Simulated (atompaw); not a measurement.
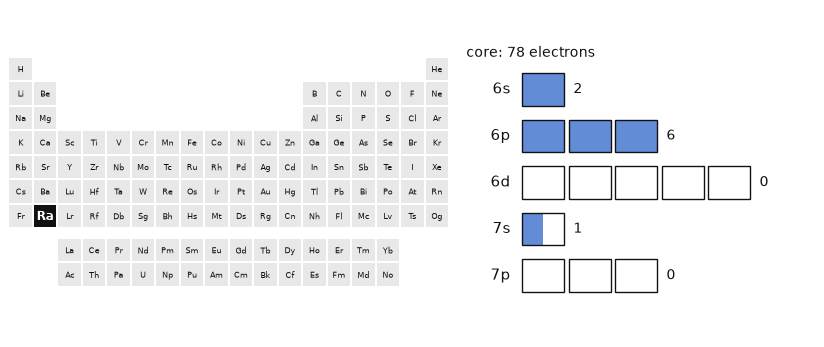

**Figure 1.** Left, the place of radium in the periodic table; right, the valence shells of the reference configuration: a box for each of the 2l + 1 orbitals, shaded by the share of the shell that is filled, with the electron count at the right.

Pseudopotential generation, with input and output: Ra

- system: radium (Ra, Z = 88), core [Xe] 4f14 5d10, reference valence 6s2 6p6 6d0 7s1 7p0 (an ion of charge +1), valence charge 10.
- method: PAW (atompaw) potential, PBE, scalar-relativistic, made with atompaw 4.2.0.5

### The input
```
Ra 88
GGA-PBE scalarrelativistic loggrid 2001 logderivrange -5 5 251
7 7 6 4 0 0
7 0 1
7 1 0
6 2 0
0 0 0
c
c
c
c
c
v
v
c
c
c
c
v
v
c
c
c
v
c
2
3.00 2.70 2.30 2.60
n
n
y
2.4
n
custom rrkj gramschmidtortho besselshape
3 0.5 vpsmatchnc
1.95
3.00
2.35
3.00
2.90
2.90
```

The lines that ask for output files, and the closing END, are left off the end of the input.

Hardware: 1 CPU thread, shared host.

Command:
```bash
atompaw < Ra.input > Ra.log
```

### The program's output
```
 Completed calculations for Ra (AE)

 Exchange-correlation type: GGA, Perdew-Burke-Ernzerhof

 Radial integration grid is logarithmic
 r0 =   7.8597703E-05 h =   6.9165979E-03   n =      2001 rmax =   8.0000000E+01

 Scalar relativistic calculation

 AEatom converged in  31 iterations
   nz     =  88.00
   delta  =       2.432323703311E-14

 All Electron Orbital energies:
  n  l      occupancy      energy
  1  0      2.0000000E+00 -7.6622248E+03
  2  0      2.0000000E+00 -1.4084672E+03
  3  0      2.0000000E+00 -3.4969276E+02
  4  0      2.0000000E+00 -8.6113946E+01
  5  0      2.0000000E+00 -1.8241003E+01
  6  0      2.0000000E+00 -2.9874329E+00
  7  0      1.0000000E+00 -5.6643350E-01
  2  1      6.0000000E+00 -1.1861931E+03
  3  1      6.0000000E+00 -2.8728135E+02
  4  1      6.0000000E+00 -6.5703652E+01
  5  1      6.0000000E+00 -1.2152538E+01
  6  1      6.0000000E+00 -1.6314035E+00
  7  1      0.0000000E+00 -3.4222106E-01
  3  2      1.0000000E+01 -2.2957017E+02
  4  2      1.0000000E+01 -4.3955372E+01
  5  2      1.0000000E+01 -5.5063189E+00
  6  2      0.0000000E+00 -4.4990206E-01
  4  3      1.4000000E+01 -2.0450170E+01

 Total energy
   Total                    :   -49948.22475882685103

 ---
 Completed calculations for Ra (SC)

 Exchange-correlation type: GGA, Perdew-Burke-Ernzerhof

 Radial integration grid is logarithmic
 r0 =   7.8597703E-05 h =   6.9165979E-03   n =      2001 rmax =   8.0000000E+01

 Scalar relativistic calculation

 SCatom converged in   4 iterations
   nz     =  88.00
   delta  =       3.638056690815E-15

 Valence Electron Orbital energies:
  n  l      occupancy      energy
   6  0      2.0000000E+00 -2.9874329E+00
   7  0      1.0000000E+00 -5.6643350E-01
   6  1      6.0000000E+00 -1.6314035E+00
   7  1      0.0000000E+00 -3.4222106E-01
   6  2      0.0000000E+00 -4.4990206E-01

 Total energy
   Total                    :   -49948.22475881371793
   Valence                  :     -910.38677343191364

 PAW parameters:
       lmax =            2
         rc =    3.0148020275862750
        irc =         1527
   rc_shape =    2.7176902524774609
    rc_vloc =    2.3020010742986363
    rc_core =    2.6072122188646389
   Vloc: VPS match (norm-conservation) with l= 3;e=   5.0000E-01
   Projector type: RRKJ pseudization + Gram-Schmidt ortho.
   Bessel compensation charge shape zeroed at   2.7177E+00

 Number of basis functions     6
 No.   n  nodes  l      Energy         Cp coeff         Occ
  1    6    5    0   -0.2987433E+01  0.1000000E+01  0.2000000E+01
  2    7    6    0   -0.5664335E+00  0.6897326E-03  0.1000000E+01
  3    6    4    1   -0.1631403E+01  0.1000000E+01  0.6000000E+01
  4    7    5    1   -0.3422211E+00 -0.1354059E-03  0.0000000E+00
  5    6    3    2   -0.4499021E+00  0.1000000E+01  0.0000000E+00
  6  999    4    2    0.2400000E+01  0.1216171E+00  0.0000000E+00

 Eigenvalues of overlap operator (in the basis of projectors):
    1       -1.07838723E+01
    2       -7.44865381E+00
    3       -2.57211801E+00
    4        1.30020255E+00
    5        1.54640225E+04
    6        2.86493785E+08

The overlap operator has at least one negative eigenvalue!
It might be not positive definite...
Program is stopping.
This probably means that your projectors are too similar
or that your PAW basis is incomplete.
Advice: try to change your input parameters (f.i. : reference energies).
```

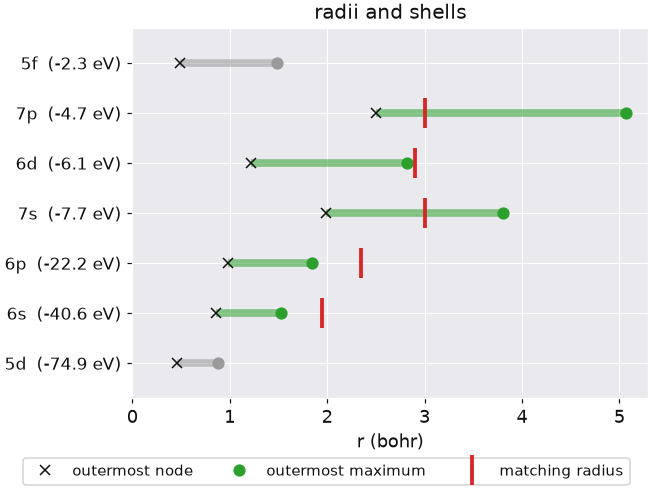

**Figure 2.** Outer shells of the all-electron reference atom: each bar runs from the outermost node (or the nucleus) to the outermost maximum of u(r); the tick is the radius chosen for the pseudo-wave. Shells without a tick have no pseudo-wave of their own. Levels, nodes and maxima are from ld1.x, scalar-relativistic.

- Radii against the shells: 6s: 1.95 bohr, outside the maximum; 6p: 2.35 bohr, outside the maximum; 7s: 3.00 bohr, between node and maximum; 6d: 2.90 bohr, outside the maximum; 7p: 3.00 bohr, between node and maximum.

### Outcome

```tsv
quantity	value
outcome	ended with an error
wall time	18 s
```

### What went wrong

The generator stopped with the message “atompaw: The overlap operator has at least one negative eigenvalue!”. In words: the overlap operator built from these waves and projectors is not positive definite.
